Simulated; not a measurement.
Single-point calculation of CdS

CdS (P6₃/mmc, 4 atoms in the cell), computed with DFT, PBE, plane waves, PAW, no spin polarisation.

The structure was built on a prototype by a generator. The geometry comes from this level: r2SCAN. It belongs to a series of runs on one base structure; here: scf.convergence.dr2_threshold = 1e-12.

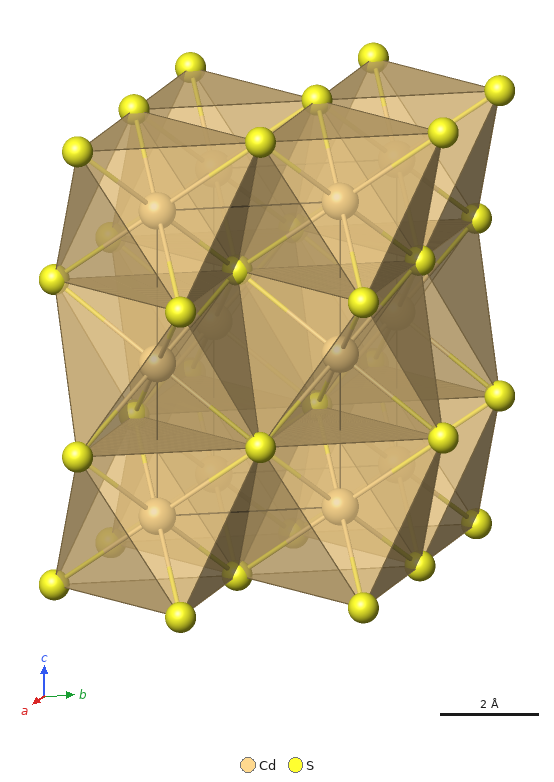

Fig. 1: The structure as given in the input (polyhedral view of the cell of the calculation, seen slightly off an axis; polyhedra are completed across the faces of the cell). An atom can appear more than once, as a periodic image.

Summary:

```tsv
quantity	value
outcome	converged
space group (tolerance 0.01 Å)	P6₃/mmc (194)
electrons treated	52
free energy	−18314.9356 eV
Fermi energy	9.653 eV
gap on the k-point mesh	0.64 eV
pressure	1.77 GPa
largest force (length of the vector)	under 0.001 eV/Å
hardware	4 threads of Arm Neoverse V1, 112 GiB of memory available, shared host
wall time	1.2 s (CPU time 4 s)
peak memory	0.38 GiB
```

Notes:

Settings chosen away from the usual ones: scf.convergence.dr2_threshold = 1e-12.

Input file:
```yaml
crystal:
  lattice:
    - [3.841041574, 0.0, 0.0]
    - [-1.920520787, 3.3264395801, 0.0]
    - [0.0, 0.0, 6.4452706236]
  atoms:
    - { symbol: Cd, position: [0.0, 0.0, 0.0] }
    - { symbol: Cd, position: [0.0, 0.0, 0.5] }
    - { symbol: S, position: [0.3333333333, 0.6666666667, 0.25] }
    - { symbol: S, position: [0.6666666667, 0.3333333333, 0.75] }
kpoints:
  mp_grid: { grid: [6, 6, 4] }
hamiltonian:
  xc: pbe
scf:
  occupations: { method: fixed }
  n_extra_bands: 5
  convergence: { dr2_threshold: 1.0e-12 }
  max_iter: 69
output:
  forces: true
  stress: true
  eigenvalues: true
```

Run as:
```bash
dft run input.yaml --threads 4 --pin off --max-ram 3686MiB --backend cpu --events-out ev --progress --plain --runs-dir out
```

Log:
```
scf.n_extra_bands = 5 over 26 filled bands (N_el = 52.0): the run solves 31 bands
Engine: dft, aarch64-unknown-linux-gnu
Pseudopotentials: kind: paw
Pseudopotential: Cd, paw, valence charge 20, recommended cutoff 420 eV (normal), Cd.paw
Pseudopotential: S, paw, valence charge 6, recommended cutoff 420 eV (normal), S.paw
Functional definition: PBE
  parameter kappa = 0.804
  parameter beta = 0.06672455060314922
  exchange = pbe_x(kappa = kappa, mu = beta*pi^2/3)
  correlation = pbe_c(beta = beta)
Crystal: 4 atoms, lattice volume = 82.351 Å³
Basis set: ecut = 420 eV, 1629 PW (Γ), exchange–correlation on 54×54×90 points (8 copies of the dense FFT grid, shifted against one another)
Bands: 31, of which v1, the nominal top of the filled ones, is band 26 counted from 1 (25 counted from 0)
Symmetry: 24 space group operations
Space group: P63/mmc (ITA 194), of the structure as read, at distance tolerance 4.4e-5 Å
k-points: 21 of 144
Non-local potential: Cd, projectors of the file, l = 0: 3, l = 1: 2, l = 2: 2, l = 3: 1
Non-local potential: S, projectors of the file, l = 0: 2, l = 1: 2, l = 2: 2
PAW form: soft (Blöchl's): semilocal exchange-correlation on the pseudo side does not see the compensation charge
PAW one-centre angular grid: Cd, 590 points (default); XC on 64 Gauss nodes
PAW one-centre angular grid: S, 110 points (default); XC on 64 Gauss nodes
Initial density: superposition of atomic densities (neutral atoms: chi_scale 0, normalization atom), corrected by the library's trained network
Initial wavefunctions: pseudopotential atomic-orbital guess
Functional: x = pbe(κ = 0.804, μ = 0.2195149727645171), c = pbe(β = 0.06672455060314922)
SCF iter   1: F=—  HF=-18314.935384 eV  |F-HF|=—  |Δ(HF+E_count)|=         —  Δρ=1.37e-3  dr2=1.95e-3  ethr=1.77e-3  ⟨swp⟩=4.5  Hψ=2172  notcnv=0  defer=62
preconditioner: auto → Resta (q_TF=auto, 2.527 Å⁻¹)  ε∞=5.7  [insulator: Δε(μ)=0.655 eV  Ē_g=11.314 eV  n_scr=22 (ndim 8)  ℏωp=24.6 eV  f_vac=0.019  ε∞_Penn≈5.7]
SCF iter   2: F=—  HF=-18314.935712 eV  |F-HF|=—  |Δ(HF+E_count)|=   3.28e-4  Δρ=7.04e-4  dr2=5.07e-4  ethr=3.75e-6  ⟨swp⟩=2.0  Hψ=1235  notcnv=0  defer=63
SCF iter   3: F=—  HF=-18314.935671 eV  |F-HF|=—  |Δ(HF+E_count)|=   4.07e-5  Δρ=1.79e-4  dr2=4.75e-5  ethr=9.75e-7  ⟨swp⟩=2.0  Hψ=1020  notcnv=0  defer=63
SCF iter   4: F=—  HF=-18314.935617 eV  |F-HF|=—  |Δ(HF+E_count)|=   5.41e-5  Δρ=6.65e-5  dr2=3.32e-6  ethr=9.14e-8  ⟨swp⟩=2.0  Hψ=1008  notcnv=0  defer=23
SCF iter   5: F=—  HF=-18314.935611 eV  |F-HF|=—  |Δ(HF+E_count)|=   5.89e-6  Δρ=2.77e-5  dr2=4.37e-7  ethr=6.38e-9  ⟨swp⟩=2.0  Hψ=995  notcnv=0  defer=22
SCF iter   6: F=—  HF=-18314.935611 eV  |F-HF|=—  |Δ(HF+E_count)|=   7.99e-8  Δρ=5.21e-6  dr2=1.67e-8  ethr=8.41e-10  ⟨swp⟩=2.0  Hψ=1132  notcnv=0  defer=22
SCF iter   7: F=—  HF=-18314.935611 eV  |F-HF|=—  |Δ(HF+E_count)|=   4.87e-8  Δρ=9.75e-7  dr2=8.68e-10  ethr=3.22e-11  ⟨swp⟩=2.0  Hψ=1008  notcnv=0  defer=22
SCF iter   8: F=—  HF=-18314.935611 eV  |F-HF|=—  |Δ(HF+E_count)|=   1.00e-9  Δρ=2.43e-7  dr2=6.74e-11  ethr=1.67e-12  ⟨swp⟩=2.0  Hψ=997  notcnv=0  defer=22
SCF iter   9: F=—  HF=-18314.935611 eV  |F-HF|=—  |Δ(HF+E_count)|=  5.46e-11  Δρ=5.41e-8  dr2=3.18e-12  ethr=1.00e-12  ⟨swp⟩=1.5  Hψ=652  notcnv=0  defer=22
SCF iter  10: F=-18314.935611 eV  HF=-18314.935611 eV  |F-HF|=0.00e0  |Δ(HF+E_count)|=    0.00e0  Δρ=1.11e-8  dr2=6.80e-14  ethr=1.00e-12  ⟨swp⟩=9.6  Hψ=3267  notcnv=0
SCF 1 converged in 10 iterations: F = -18314.935611 eV  dr2 = 6.80e-14
  greatest PAW one-centre occupation: 1.000 electrons in one spin orbital (limit 2), on the Cd atom at site 1 (counted from 0), in its partial waves of l = 0
```

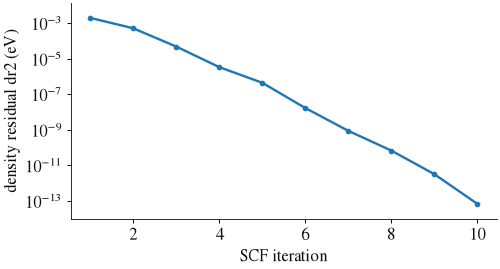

Fig. 2: Convergence of the self-consistent field: density residual dr2 against the SCF iteration. The residual falls at every step.

```
SCF converged after 10 iterations
Free energy (F): -18314.935611 eV
Harris-Foulkes:  -18314.935611 eV  (|F-HF|=0.00e0)
Internal energy: -18314.935611 eV  (E = F + TS)
E sigma→0 (E₀):  -18314.935611 eV
Fermi energy:    9.652667 eV
--- Per-component energies (eV) ---
  E_band       = -885.907426
  E_kinetic    = 1223.090141
  E_local      = -7214.455675  (includes V_loc(G=0)·N_el)
  E_nonlocal   = 126.344725
  E_hartree    = 3345.193548
  E_xc         = -547.296194
  E_vxc        = -617.670752  (∫ρ·V_xc dr)
  E_paw        = -9369.335645  (= ΣΔE_a)
  E_vpaw       = -1093.602978  (= ΣTr[D̂ρ^β])
  E_aug_tail   = 0.000032  (compensation charges beyond the density's cutoff)
  E_ewald      = -5878.476543
  E_smearing   = -0.000000  (= −TS)
  E_closure    = -0.000000  (closes the sum)
  Σ components = -18314.935611   (vs F -18314.935611, Δ=0.00e0)
--- Forces (eV/Å), atoms counted from 1 ---
  atom   1  Cd     0.00000000     0.00000000    -0.00000000
  atom   2  Cd    -0.00000000    -0.00000000     0.00000000
  atom   3  S      0.00000000     0.00000000     0.00000000
  atom   4  S     -0.00000000    -0.00000000     0.00000000
  max |Σ_I F_I| component: 5.26e-31 eV/Å
--- Stress (GPa, compression-positive) ---
        1.831662       0.000000       0.000000
        0.000000       1.831662       0.000000
        0.000000       0.000000       1.641867
  P = ⅓ Tr σ = 1.7684 GPa (17.684 kbar)
--- Band table (eV; the first three rows and the last of 21) ---
  k-point 0: bands = ["-92.0131", "-92.0125", "-53.1006", "-53.0880", "-53.0867", "-53.0867", "-53.0858", "-53.0858", "-3.1747", "-2.1034", "1.5577", "1.6133", "1.6133", "1.9164", "1.9483", "1.9483", "1.9599", "1.9599", "2.2098", "2.2098", "4.7846", "8.7133", "8.8679", "8.8679", "9.6527", "9.6527", "10.2915", "13.0769", "16.3479", "16.3479", "16.8023"]
  k-point 1: bands = ["-92.0130", "-92.0126", "-53.0988", "-53.0898", "-53.0866", "-53.0866", "-53.0859", "-53.0859", "-3.0468", "-2.2999", "1.6368", "1.6701", "1.6701", "1.9165", "1.9199", "1.9199", "1.9744", "1.9744", "2.1539", "2.1539", "5.1186", "7.5671", "8.9958", "8.9958", "9.5508", "9.5508", "11.4282", "13.1287", "16.4315", "16.4391", "16.4391"]
  k-point 2: bands = ["-92.0128", "-92.0128", "-53.0943", "-53.0943", "-53.0862", "-53.0862", "-53.0862", "-53.0862", "-2.7057", "-2.7057", "1.8036", "1.8036", "1.8036", "1.8036", "1.8097", "1.8097", "2.0491", "2.0491", "2.0491", "2.0491", "6.1172", "6.1172", "9.2863", "9.2863", "9.2863", "9.2863", "12.7180", "12.7180", "16.3982", "16.3982", "16.8285"]
  k-point 20: bands = ["-92.0127", "-92.0127", "-53.0942", "-53.0942", "-53.0872", "-53.0872", "-53.0872", "-53.0872", "-2.0989", "-2.0989", "1.6725", "1.6725", "1.9625", "1.9625", "1.9755", "1.9755", "2.0764", "2.0764", "2.5643", "2.5643", "5.4229", "5.4229", "6.2988", "6.2988", "9.2923", "9.2923", "13.2357", "13.2357", "14.0324", "14.0324", "17.3268"]
```

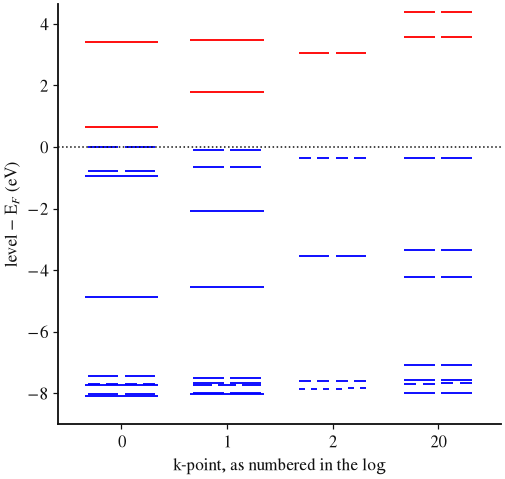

Fig. 3: Kohn–Sham levels near the Fermi level (dotted) at the few k-points that the log prints; levels within 0.02 eV of each other stand side by side. Among these points the highest filled and lowest empty levels are 0.64 eV apart, which is the gap on the mesh.
